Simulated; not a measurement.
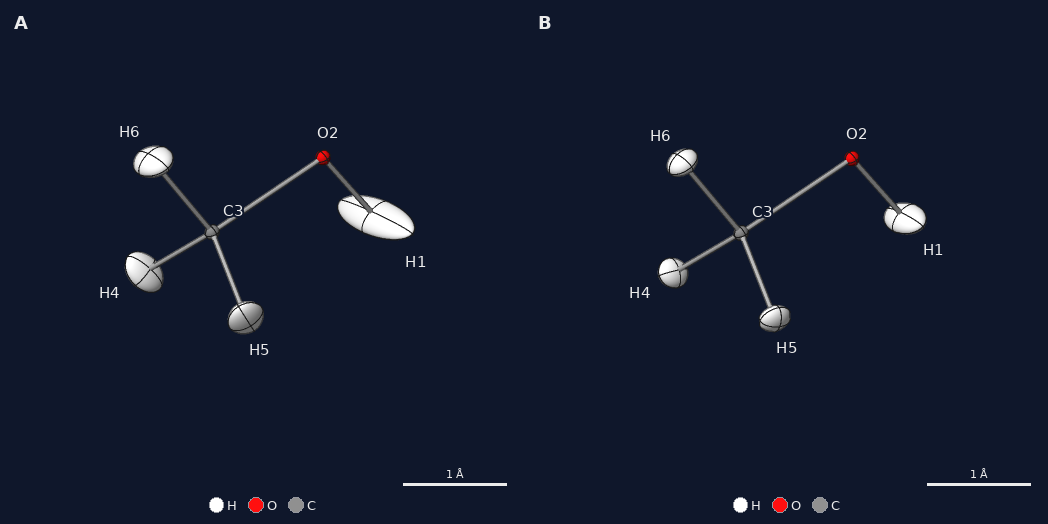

Displacement ellipsoids at the 50 % level, from the internal vibrations of the free molecule (harmonic, no overall translation or rotation; no half-axis is drawn under 0.075 Å). Vibrations computed with RKS PBE0-D4/def2-TZVP. One panel is for 0 K (zero-point motion alone), the other for 900 K.

Which panel is for 900 K?

A.

How much does the mean-square displacement of H1 grow, and why?

U_eq goes from 0.0189 to 0.0625 Å², a factor of 3.3. Modes below kT (626 cm⁻¹ at 900 K) grow about in proportion to T, and the lowest lies at 308 cm⁻¹; the mean-square amplitude of a mode is its zero-point value times coth(ħω/2kT), which comes close to 1 only above about 3kT.

A run of the PBE0-D4/def2-TZVP vibrational analysis behind this (6 atoms in its input) needed 16 s of wall time on 4 threads of Arm Neoverse N1. The host was shared, so the time is rough. The program was a development build.
